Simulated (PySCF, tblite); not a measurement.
# C5H10O3: Lewis adducts, part 2 of 2

tblite 0.8.0 and PySCF 2.14.0. Atoms count from 0. Earlier steps stand in the parts before.

## 8. Relaxing the molecule at PBE0-D3(BJ)/ma-def2-SVP

This step treats C₅H₁₁O₃−, `COC(OC)[C@@H](C)[O-]`.

Job settings and geometry (Å):

```
{"job": {"xc": "PBE0", "basis": "ma-def2-SVP", "d3": "d3bj", "grid": 1, "kind": "geom"}, "charge": -1, "multiplicity": 1}
C     -0.656760     1.960846     0.138175
O     -0.864624     0.571507     0.307025
C      0.362076    -0.121175     0.518345
O      0.060769    -1.473626     0.727060
C     -0.738323    -1.706472     1.855883
C      1.398236     0.024270    -0.668517
C      0.663020    -0.448344    -1.961776
O      1.940203     1.221983    -0.730683
H     -0.649454     2.465059     1.117484
H      0.311797     2.118428    -0.365496
H     -1.487233     2.343745    -0.457925
H      0.837007     0.299072     1.434241
H     -0.254167    -1.323937     2.767170
H     -1.719125    -1.229188     1.756536
H     -0.862089    -2.787972     1.938110
H      1.367431    -0.442798    -2.791877
H     -0.151156     0.236848    -2.188032
H      0.265606    -1.451943    -1.820684
H      2.152583    -0.801291    -0.432946
```

What it wrote:

```text
step   0  E = -422.03450895  max force = 0.015990
step   1  E = -422.03792321  max force = 0.002935
step   2  E = -422.03787683  max force = 0.005744
step   3  E = -422.03818574  max force = 0.003572
step   4  E = -422.03835388  max force = 0.001217
step   5  E = -422.03836551  max force = 0.000216
optimisation converged
```

Wall time 2.1 min (1 thread of Intel Xeon Platinum 8175M at 2.50GHz, shared host); peak memory 0.89 GiB.

The steps of the relaxation: (the energy doesn't fall at every step)

```tsv
step	energy from step 0 (eV)	largest force component (eV/Å)
0	0.0000	0.8222
1	-0.0929	0.1509
2	-0.0916	0.2954
3	-0.1001	0.1837
4	-0.1046	0.0626
5	-0.1049	0.0111
```

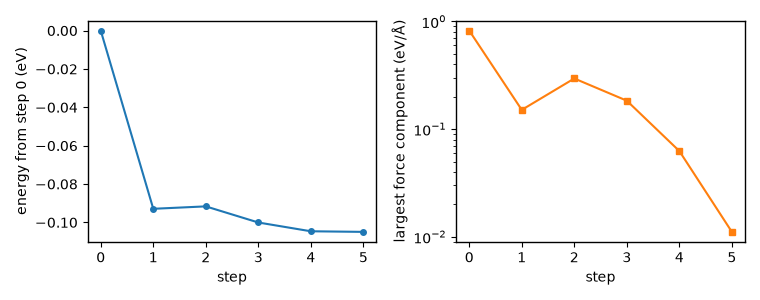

Energy and force, step by step.

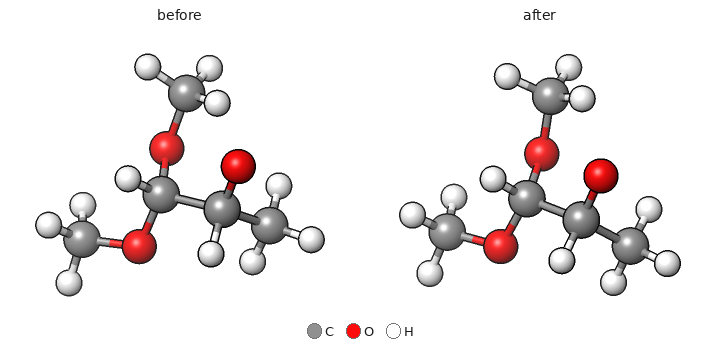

Before and after, at one scale.

Distances of close pairs at the start and the end, largest changes first:

```tsv
bond	before (Å)	after (Å)	change (Å)
C2–C5	1.582	1.549	-0.033
C5–O7	1.316	1.337	+0.021
C6–H17	1.089	1.106	+0.017
C5–C6	1.561	1.544	-0.017
C6–H16	1.088	1.103	+0.015
C6–H15	1.089	1.102	+0.013
C0–O1	1.415	1.403	-0.012
O3–C4	1.403	1.391	-0.012
```

The next job starts from the end point, and lists it.

```tsv
at the end point	value
point group (found at 0.08 Å tolerance)	C1
rotational constants (GHz, main isotopes)	2.592, 1.679, 1.248
```

## 9. Single point (C5H11O3−): wB97X-D3(BJ)/ma-def2-SVP

Geometry: PBE0-D3(BJ)/ma-def2-SVP.

Job settings and geometry (Å):

```
{"job": {"kind": "sp", "xc": "wB97X", "basis": "ma-def2-SVP", "d3": "d3bj", "grid": 2}, "charge": -1, "multiplicity": 1}
C     -0.683881     2.010217     0.118626
O     -0.816608     0.615445     0.050065
C      0.332791    -0.098711     0.456695
O     -0.084787    -1.401645     0.750496
C     -0.991200    -1.494382     1.801054
C      1.478110    -0.086845    -0.586651
C      0.972642    -0.709217    -1.906586
O      1.989483     1.140424    -0.727715
H     -0.655672     2.355628     1.176158
H      0.248070     2.326956    -0.384215
H     -1.574118     2.445221    -0.365594
H      0.730459     0.383603     1.382693
H     -0.573162    -1.069005     2.738514
H     -1.937939    -0.968165     1.581260
H     -1.205792    -2.561976     1.969979
H      1.816769    -0.752167    -2.613526
H      0.195910    -0.059046    -2.342922
H      0.556653    -1.724751    -1.772647
H      2.204522    -0.852507    -0.155823
```

What it wrote:

```text
coarse grid: 15512 points
cycle   1  E = -422.2990056323  dE =  1.155e+00  |g| = 1.131e+00  |ddm| = 4.670e+00
cycle   2  E = -422.0084493316  dE =  2.906e-01  |g| = 1.654e+00  |ddm| = 3.732e+01
cycle   3  E = -422.5628270944  dE = -5.544e-01  |g| = 2.217e-01  |ddm| = 3.529e+01
cycle   4  E = -422.5714411134  dE = -8.614e-03  |g| = 9.540e-02  |ddm| = 5.419e-01
cycle   5  E = -422.5733057252  dE = -1.865e-03  |g| = 1.356e-02  |ddm| = 6.254e-01
cycle   6  E = -422.5733777165  dE = -7.199e-05  |g| = 4.950e-03  |ddm| = 2.431e-01
cycle   7  E = -422.5733902126  dE = -1.250e-05  |g| = 1.184e-03  |ddm| = 1.037e-01
cycle   8  E = -422.5733919011  dE = -1.689e-06  |g| = 4.682e-04  |ddm| = 4.758e-02
final grid: 148760 points
cycle   9  E = -422.6551332463  dE = -3.490e-05  |g| = 9.050e-03  |ddm| = 6.614e-02
cycle  10  E = -422.6551302468  dE =  2.999e-06  |g| = 1.024e-02  |ddm| = 2.536e-02
cycle  11  E = -422.6551484890  dE = -1.824e-05  |g| = 5.352e-04  |ddm| = 1.753e-02
cycle  12  E = -422.6551485351  dE = -4.603e-08  |g| = 3.507e-04  |ddm| = 1.669e-03
cycle  13  E = -422.6551485635  dE = -2.844e-08  |g| = 6.813e-05  |ddm| = 1.864e-03
cycle  14  E = -422.6551485651  dE = -1.564e-09  |g| = 1.854e-05  |ddm| = 5.076e-04
converged SCF energy = -422.6551485651
```

Run time: 19 s. Hardware: 1 thread of Intel Xeon Platinum 8175M at 2.50GHz, shared host; peak memory 0.98 GiB.

## 10. Optimising the geometry with GFN2-xTB

This step treats C₆H₁₃O₃−, `COC(OC)C(C)(C)[O-]`.

Job settings and geometry (Å):

```
{"job": {"kind": "relax", "xc": "GFN2-xTB", "basis": "xTB"}, "charge": -1, "multiplicity": 1}
C     -0.693900     2.123300     0.439300
O     -0.868800     0.765500     0.159900
C      0.308900    -0.030100     0.399600
O     -0.073800    -1.319600     0.550900
C     -0.816000    -1.593900     1.751000
C      1.169500     0.099700    -0.855100
C      0.857200    -0.779900    -2.018400
O      2.054500     0.957900    -0.857600
H     -0.385300     2.300000     1.488100
H      0.017100     2.601500    -0.220900
H     -1.698700     2.589500     0.276500
H      0.842000     0.368600     1.272700
H     -0.267000    -1.267900     2.656400
H     -1.779000    -1.077700     1.708500
H     -0.982200    -2.657300     1.787900
H      1.456700    -0.501700    -2.855500
H     -0.215100    -0.708800    -2.238100
H      1.042700    -1.845300    -1.733900
C      2.330300    -0.832800    -0.464300
H      2.804700    -0.517500     0.496300
H      1.951100    -1.867600    -0.353000
H      3.109800    -0.820500    -1.265900
```

What it wrote:

```text
step      E/eV     max force
  0    -862.35391   13.319
  1    -864.41911    5.434
  2    -865.09258    2.813
  3    -865.55521    1.837
  4    -865.72881    1.488
  5    -865.90195    1.889
  6    -866.08348    1.030
  7    -866.16225    0.698
  8    -866.20451    0.464
  9    -866.22858    0.432
 10    -866.24402    0.343
 11    -866.25674    0.380
 12    -866.27083    0.342
 13    -866.28640    0.405
 14    -866.30007    0.375
 15    -866.31047    0.253
 16    -866.31892    0.229
 17    -866.32706    0.226
 18    -866.33498    0.193
 19    -866.34129    0.173
 20    -866.34671    0.192
 21    -866.35211    0.239
 22    -866.35682    0.218
 23    -866.36081    0.163
 24    -866.36428    0.143
 25    -866.36719    0.146
 26    -866.36949    0.118
 27    -866.37149    0.112
 28    -866.37394    0.143
 29    -866.37747    0.205
 30    -866.38158    0.205
 31    -866.38499    0.137
 32    -866.38748    0.107
 33    -866.38972    0.132
 34    -866.39217    0.169
 35    -866.39460    0.134
 36    -866.39654    0.100
 37    -866.39826    0.102
 38    -866.40030    0.140
 39    -866.40263    0.147
 40    -866.40475    0.121
 41    -866.40654    0.103
 42    -866.40838    0.112
 43    -866.41066    0.161
 44    -866.41304    0.139
 45    -866.41486    0.095
 46    -866.41613    0.067
 47    -866.41723    0.079
 48    -866.41825    0.083
 49    -866.41905    0.066
 50    -866.41959    0.064
 51    -866.42008    0.056
 52    -866.42068    0.061
 53    -866.42126    0.051
 54    -866.42175    0.052
 55    -866.42223    0.061
 56    -866.42283    0.060
 57    -866.42362    0.067
 58    -866.42444    0.057
 59    -866.42507    0.048
 60    -866.42550    0.038
 61    -866.42589    0.045
 62    -866.42632    0.051
 63    -866.42676    0.047
 64    -866.42712    0.041
 65    -866.42741    0.036
 66    -866.42766    0.033
 67    -866.42792    0.036
 68    -866.42822    0.041
 69    -866.42857    0.043
 70    -866.42898    0.042
 71    -866.42946    0.046
 72    -866.42998    0.047
 73    -866.43058    0.064
 74    -866.43131    0.063
 75    -866.43216    0.060
 76    -866.43292    0.059
 77    -866.43351    0.062
 78    -866.43402    0.063
 79    -866.43458    0.064
 80    -866.43519    0.055
 81    -866.43575    0.049
 82    -866.43613    0.041
 83    -866.43641    0.036
 84    -866.43666    0.037
 85    -866.43694    0.037
 86    -866.43719    0.039
 87    -866.43741    0.031
 88    -866.43762    0.028
 89    -866.43783    0.032
 90    -866.43800    0.032
 91    -866.43812    0.026
 92    -866.43823    0.021
 93    -866.43833    0.022
 94    -866.43842    0.024
 95    -866.43850    0.022
 96    -866.43857    0.021
 97    -866.43865    0.019
 98    -866.43870    0.016
 99    -866.43873    0.010
100    -866.43875    0.012
101    -866.43877    0.013
102    -866.43880    0.013
103    -866.43883    0.013
104    -866.43887    0.013
105    -866.43892    0.015
106    -866.43897    0.016
107    -866.43902    0.016
108    -866.43908    0.017
109    -866.43913    0.015
110    -866.43918    0.012
111    -866.43921    0.013
112    -866.43923    0.009
```

The steps of the relaxation: (not every step is listed)

```tsv
step	energy from step 0 (eV)	largest force (eV/Å)
0	0.0000	13.3185
1	-2.0652	5.4342
2	-2.7387	2.8132
3	-3.2013	1.8367
4	-3.3749	1.4876
5	-3.5480	1.8889
6	-3.7296	1.0305
7	-3.8083	0.6983
8	-3.8506	0.4643
17	-3.9731	0.2256
26	-4.0156	0.1178
35	-4.0407	0.1339
44	-4.0591	0.1395
53	-4.0673	0.0510
62	-4.0724	0.0512
71	-4.0755	0.0462
80	-4.0813	0.0550
89	-4.0839	0.0321
98	-4.0848	0.0159
107	-4.0851	0.0163
108	-4.0852	0.0168
109	-4.0852	0.0146
110	-4.0853	0.0117
111	-4.0853	0.0127
112	-4.0853	0.0090
```

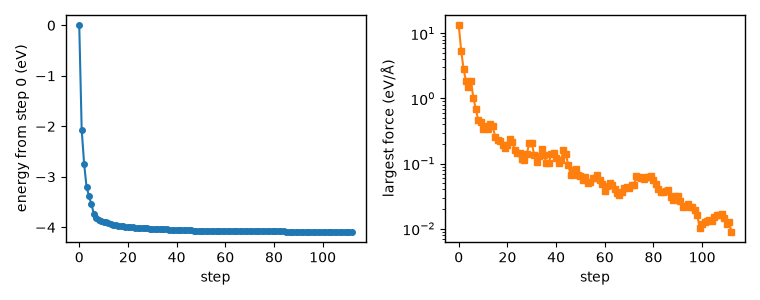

Energy and force, step by step.

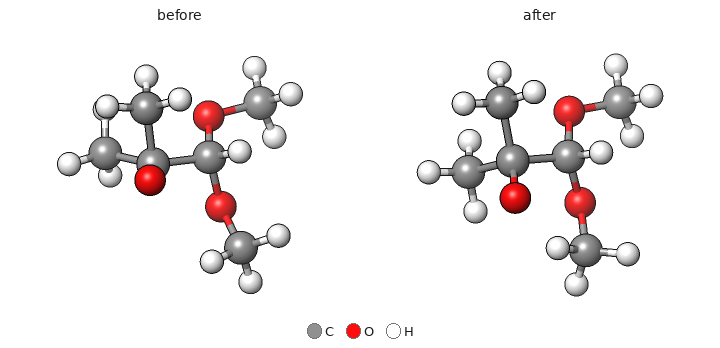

The geometry before (left) and after (right).

Close pairs (by a distance rule), those that changed most:

```tsv
bond	before (Å)	after (Å)	change (Å)
C5–O7	1.233	1.322	+0.090
C5–C6	1.491	1.564	+0.072
C2–C5	1.527	1.592	+0.065
C2–O3	1.354	1.403	+0.049
O3–C4	1.437	1.402	-0.036
C18–H21	1.118	1.088	-0.030
C6–H17	1.118	1.088	-0.030
C5–C18	1.539	1.569	+0.029
```

The end geometry stands in the next job.

## 11. Vibrational analysis with GFN2-xTB

Job settings and geometry (Å):

```
{"job": {"kind": "ir", "xc": "GFN2-xTB", "basis": "xTB"}, "charge": -1, "multiplicity": 1}
C     -0.716370     1.968427     0.161189
O     -0.886811     0.569204     0.272113
C      0.344382    -0.113870     0.494176
O      0.025816    -1.460829     0.722815
C     -0.760403    -1.665759     1.865322
C      1.390417     0.050436    -0.694075
C      0.654420    -0.437550    -1.984506
O      1.845941     1.289897    -0.763474
H     -0.737491     2.434256     1.159335
H      0.253623     2.164020    -0.326877
H     -1.549815     2.348294    -0.432029
H      0.813105     0.317943     1.407656
H     -0.253436    -1.285840     2.765402
H     -1.732029    -1.168215     1.777423
H     -0.907689    -2.743224     1.959859
H      1.352142    -0.418310    -2.820183
H     -0.168453     0.238527    -2.203186
H      0.267048    -1.445024    -1.844613
C      2.525023    -0.992051    -0.399031
H      3.002963    -0.738968     0.545781
H      2.133811    -2.005578    -0.348151
H      3.268615    -0.920313    -1.190476
```

What it wrote:

```text
mode    cm-1     km/mol
  1      66.6      5.32
  2      96.9      4.84
  3     117.3      5.77
  4     151.8      0.91
  5     168.1      1.65
  6     203.0      1.12
  7     217.5     19.17
  8     241.1      5.93
  9     257.6      2.14
 10     289.5      9.37
 11     309.1      1.76
 12     352.4     15.01
 13     398.9      3.92
 14     419.7     10.29
 15     479.4     10.95
 16     545.0      3.51
 17     570.2     43.65
 18     755.1     15.39
 19     852.2     38.85
 20     869.1      4.04
 21     959.5     10.85
 22     992.3     49.38
 23    1001.4     41.29
 24    1017.6     22.26
 25    1058.2    115.64
 26    1081.7     44.71
 27    1094.8    132.85
 28    1126.5     70.66
 29    1131.2      7.83
 30    1152.8     18.07
 31    1175.0     60.24
 32    1190.2     88.74
 33    1229.8    242.57
 34    1302.0     73.38
 35    1326.6     27.06
 36    1337.0      0.01
 37    1357.3      3.36
 38    1379.0     38.99
 39    1389.5     12.17
 40    1457.7     10.70
 41    1468.7      0.53
 42    1477.3      8.67
 43    1487.6      0.53
 44    1495.8      2.89
 45    1499.9      1.10
 46    1501.9      0.31
 47    1514.3      1.55
 48    2703.6    154.89
 49    2760.0    249.48
 50    2829.5    125.27
 51    2850.0     99.92
 52    2924.7     51.62
 53    2964.3     82.67
 54    2971.1     64.88
 55    2992.8      8.22
 56    2998.6     23.00
 57    3003.6    138.26
 58    3004.8    152.22
 59    3011.7     87.06
 60    3028.1     53.23
ZPE 476.166  H(298)-E 508.758  G(298)-E 382.503 kJ/mol  S 423.46 J/(mol K)
```

The strongest bands and the atoms that carry them (share of the mass-weighted mode):

```tsv
cm⁻¹	km/mol	atoms
1058	115.6	O3 24 %, C2 20 %, O1 19 %, C4 14 %
1095	132.8	C5 39 %, H16 11 %
1230	242.6	C5 43 %, O7 19 %
2704	154.9	H11 94 %
2760	249.5	H9 92 %
2830	125.3	H8 92 %
3004	138.3	H20 71 %, H17 22 %
3005	152.2	H19 51 %, H15 29 %, H21 12 %
```

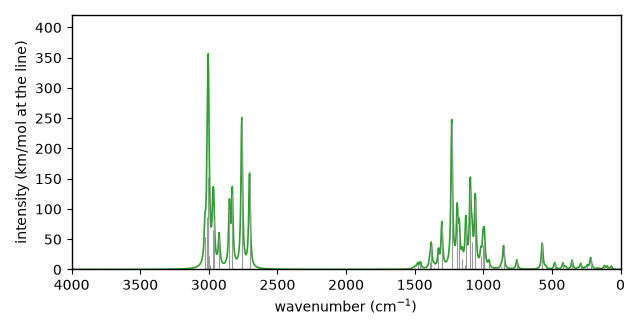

The infrared spectrum from these modes, unscaled. Lines are broadened to a width of 14 cm⁻¹ (Lorentzian).

## 12. Geometry optimisation at PBE0-D3(BJ)/ma-def2-SVP

This step treats C₆H₁₃O₃−, `COC(OC)C(C)(C)[O-]`.

The job, as its differences from that of step 11:

```diff
@@ -1,2 +1,2 @@
-{"job": {"kind": "ir", "xc": "GFN2-xTB", "basis": "xTB"}, "charge": -1, "multiplicity": 1}
+{"job": {"xc": "PBE0", "basis": "ma-def2-SVP", "d3": "d3bj", "grid": 1, "kind": "geom"}, "charge": -1, "multiplicity": 1}
 C     -0.716370     1.968427     0.161189
```

What it wrote:

```text
step   0  E = -461.28025920  max force = 0.020407
step   1  E = -461.28440381  max force = 0.003136
step   2  E = -461.28479415  max force = 0.001526
step   3  E = -461.28461663  max force = 0.004279
step   4  E = -461.28491690  max force = 0.000774
step   5  E = -461.28492574  max force = 0.000167
optimisation converged
```

It took 3 min on 1 thread of Intel Xeon Platinum 8175M at 2.50GHz, shared host; peak memory 1.1 GiB.

Step by step: (the energy doesn't fall at every step)

```tsv
step	energy from step 0 (eV)	largest force component (eV/Å)
0	0.0000	1.0494
1	-0.1128	0.1613
2	-0.1234	0.0785
3	-0.1186	0.2200
4	-0.1267	0.0398
5	-0.1270	0.0086
```

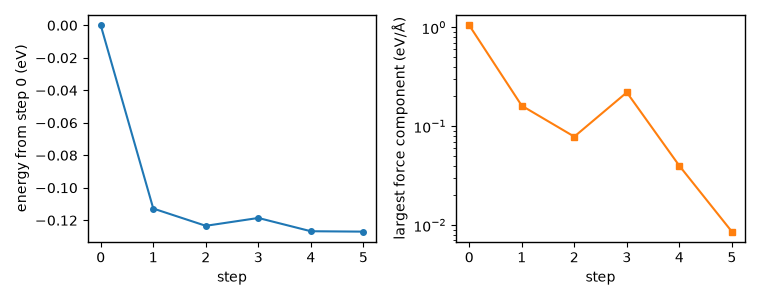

Energy and largest force along the relaxation.

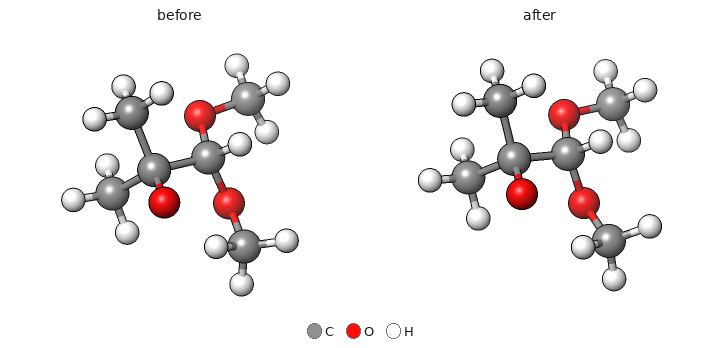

The geometry before (left) and after (right).

Distances of close pairs at the start and the end, largest changes first:

```tsv
bond	before (Å)	after (Å)	change (Å)
C2–C5	1.592	1.557	-0.035
C5–O7	1.322	1.344	+0.021
C18–H20	1.088	1.105	+0.017
C5–C18	1.569	1.552	-0.017
C6–H17	1.088	1.105	+0.017
O1–C2	1.425	1.409	-0.016
C18–H19	1.089	1.104	+0.015
C5–C6	1.564	1.549	-0.015
```

The final coordinates are the input of the step that follows.

```tsv
at the end point	value
point group (found at 0.08 Å tolerance)	C1
rotational constants (GHz, main isotopes)	1.922, 1.479, 1.053
```

## 13. Single point (C₆H₁₃O₃−): wB97X-D3(BJ)/ma-def2-SVP

Geometry: PBE0-D3(BJ)/ma-def2-SVP.

Job settings and geometry (Å):

```
{"job": {"kind": "sp", "xc": "wB97X", "basis": "ma-def2-SVP", "d3": "d3bj", "grid": 2}, "charge": -1, "multiplicity": 1}
C     -0.686029     2.036038     0.194244
O     -0.818274     0.648422     0.039810
C      0.324257    -0.099260     0.389265
O     -0.119418    -1.398023     0.671728
C     -0.993567    -1.486525     1.750505
C      1.436541    -0.076228    -0.699639
C      0.842488    -0.659803    -2.005820
O      1.876190     1.184244    -0.852298
H     -0.632121     2.312567     1.270757
H      0.231485     2.381476    -0.315608
H     -1.589311     2.497381    -0.238683
H      0.768853     0.350794     1.310576
H     -0.537273    -1.079981     2.678113
H     -1.936013    -0.939383     1.566715
H     -1.223288    -2.551631     1.914132
H      1.635236    -0.659548    -2.771848
H      0.031405    -0.000502    -2.351374
H      0.444819    -1.684434    -1.890046
C      2.563115    -1.025869    -0.212014
H      2.945366    -0.664359     0.758310
H      2.251082    -2.080044    -0.105126
H      3.390082    -0.957240    -0.937679
```

What it wrote:

```text
coarse grid: 17840 points
cycle   1  E = -461.6033737596  dE =  1.298e+00  |g| = 1.144e+00  |ddm| = 5.663e+00
cycle   2  E = -461.2904551984  dE =  3.129e-01  |g| = 1.690e+00  |ddm| = 5.079e+01
cycle   3  E = -461.8736015036  dE = -5.831e-01  |g| = 2.378e-01  |ddm| = 4.857e+01
cycle   4  E = -461.8836177972  dE = -1.002e-02  |g| = 9.813e-02  |ddm| = 5.735e-01
cycle   5  E = -461.8856069049  dE = -1.989e-03  |g| = 1.522e-02  |ddm| = 8.384e-01
cycle   6  E = -461.8856896705  dE = -8.277e-05  |g| = 5.498e-03  |ddm| = 2.992e-01
cycle   7  E = -461.8857043606  dE = -1.469e-05  |g| = 1.284e-03  |ddm| = 1.291e-01
cycle   8  E = -461.8857062172  dE = -1.857e-06  |g| = 5.435e-04  |ddm| = 5.881e-02
final grid: 170712 points
cycle   9  E = -461.9726737578  dE = -4.100e-05  |g| = 9.293e-03  |ddm| = 8.524e-02
cycle  10  E = -461.9726706681  dE =  3.090e-06  |g| = 1.053e-02  |ddm| = 2.916e-02
cycle  11  E = -461.9726900105  dE = -1.934e-05  |g| = 5.816e-04  |ddm| = 1.758e-02
cycle  12  E = -461.9726900664  dE = -5.596e-08  |g| = 3.791e-04  |ddm| = 2.032e-03
cycle  13  E = -461.9726901001  dE = -3.367e-08  |g| = 7.617e-05  |ddm| = 2.318e-03
cycle  14  E = -461.9726901020  dE = -1.941e-09  |g| = 2.087e-05  |ddm| = 6.995e-04
converged SCF energy = -461.9726901020
```

Wall time 29 s (1 thread of Intel Xeon Platinum 8175M at 2.50GHz, shared host); peak memory 1.1 GiB.

## 14. Lewis adducts: wB97X-D3(BJ)/ma-def2-SVP

This step combines the energies above: geometries from PBE0-D3(BJ)/ma-def2-SVP, zero-point and thermal terms from GFN2-xTB.

Job settings and geometry (Å):

```
{"job": {"kind": "la", "atoms": [5], "partners": ["H-", "CH3-"], "geom": {"xc": "PBE0", "basis": "ma-def2-SVP", "d3": "d3bj", "grid": 1}, "level": {"xc": "wB97X", "basis": "ma-def2-SVP", "d3": "d3bj"}}, "charge": 0, "multiplicity": 1}
C     -0.710117     2.129404     0.444620
O     -0.858043     0.756809     0.182946
C      0.291495    -0.022454     0.396445
O     -0.071305    -1.334228     0.571483
C     -0.812727    -1.590051     1.739685
C      1.180522     0.101403    -0.846366
C      0.856820    -0.785770    -2.007388
O      2.043097     0.948917    -0.862589
H     -0.394312     2.306847     1.489290
H      0.026500     2.604188    -0.226236
H     -1.691791     2.593505     0.283369
H      0.850462     0.375340     1.272852
H     -0.255860    -1.270219     2.639832
H     -1.786402    -1.075788     1.717394
H     -0.974775    -2.674265     1.787374
H      1.463075    -0.503621    -2.876500
H     -0.216318    -0.714989    -2.241140
H      1.046187    -1.833840    -1.730424
```

Output (the driver's rows laid out field by field):

```text
Lewis adducts, wB97X-D3(BJ)/ma-def2-SVP // PBE0-D3(BJ)/ma-def2-SVP

row 1
  formula                 C5H11O3
  charge                  -1
  multiplicity            1
  smiles                  COC(OC)[C@@H](C)[O-]
  kept                    yes
  pieces                  1
  point_group             C1
  partner                 H-
  start_atom              5
  bound_to                5 C 1.14
  nearest                 5 C 1.14
  parent_bonds_kept       yes
  electronic              189.17
  enthalpy                173.09
  free_energy             137.51
  partner_charge          0.015

row 2
  formula                 C6H13O3
  charge                  -1
  multiplicity            1
  smiles                  COC(OC)C(C)(C)[O-]
  kept                    yes
  pieces                  1
  point_group             C1
  partner                 CH3-
  start_atom              5
  bound_to                5 C 1.552
  nearest                 5 C 1.552
  parent_bonds_kept       yes
  electronic              261.06
  enthalpy                242.06
  free_energy             189.36
  partner_charge          -0.104
```

Run time: 8 min. Hardware: 1 thread of Intel Xeon Platinum 8175M at 2.50GHz, shared host; peak memory 0.32 GiB.

Some single points behind these values are not shown above.

Energy given off on binding (kJ/mol, gas phase, 298 K for the thermal columns):

```tsv
partner	nearest atom	electronic	enthalpy	free energy
H-	C5, 1.14 Å	189.2	173.1	137.5
CH3-	C5, 1.55 Å	261.1	242.1	189.4
```

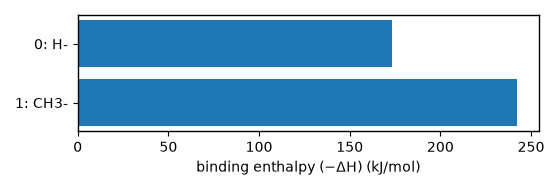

Energy given off on binding, as enthalpies.

## 15. Results

This closing draws on all 2 parts.

```
                                               quantity                  value
              strongest single infrared mode (GFN2-xTB)  1784 cm⁻¹, 300 km/mol
                           zero-point energy (GFN2-xTB)          90.9 kcal/mol
                                            point group                     C1
                   rotational constants (main isotopes)   2.42, 1.78, 1.23 GHz
  binding enthalpy (−ΔH), H- (wB97X-D3(BJ)/ma-def2-SVP)           173.1 kJ/mol
binding enthalpy (−ΔH), CH3- (wB97X-D3(BJ)/ma-def2-SVP)           242.1 kJ/mol
```

What this shows: All 48 modes are real, so the xTB geometry is a minimum. The strongest single mode, at 1784 cm⁻¹, moves mainly C5 and O7. GFN2-xTB is a fitted tight-binding method: band positions and strengths are rough. Its intensities can rank the bands wrongly. The optimisation took 4 steps and gained 0.044 eV; among the close pairs (by a distance rule), O1–C2 changed most, from 1.420 to 1.405 Å (PBE0/ma-def2-SVP). No frequency check was run at this level, so the end point may be a saddle. At wB97X-D3(BJ)/ma-def2-SVP the binding enthalpy (−ΔH) runs from 173.1 kJ/mol (H-) to 242.1 kJ/mol (CH3-).
